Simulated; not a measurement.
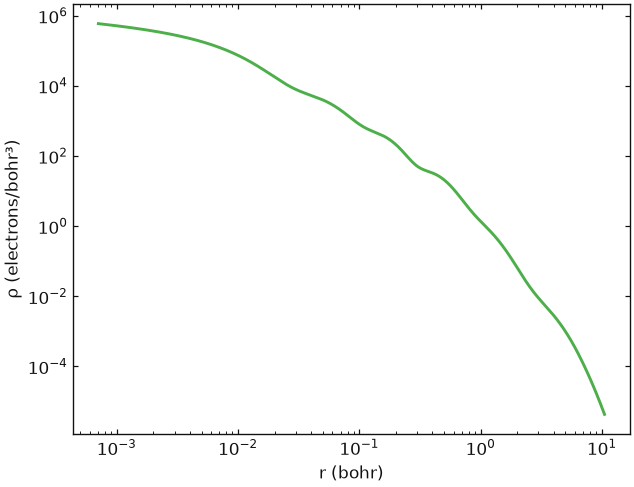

Atomic lutetium (Lu); electrons: [Xe] 4f14 5d2 6s1. Method: scalar-relativistic Kohn-Sham, PBEsol, spin-unpolarised, spherical densities, finite nucleus; computed with the in-house radial solver.

The plot shows the electron density ρ(r) on a logarithmic scale.

### Describe it and give its main numbers.

The density falls from 590000 electrons/bohr³ at the inner end (r = 0.00071 bohr) to 0.001 at r = 4.99 bohr, a common measure of the size of an atom or ion. The steps in the slope mark the shells; the radial density has its minima at 0.025, 0.11 and 0.32 bohr.

Timing: the run behind this took 0.19 s of wall time on one thread (processor not recorded).
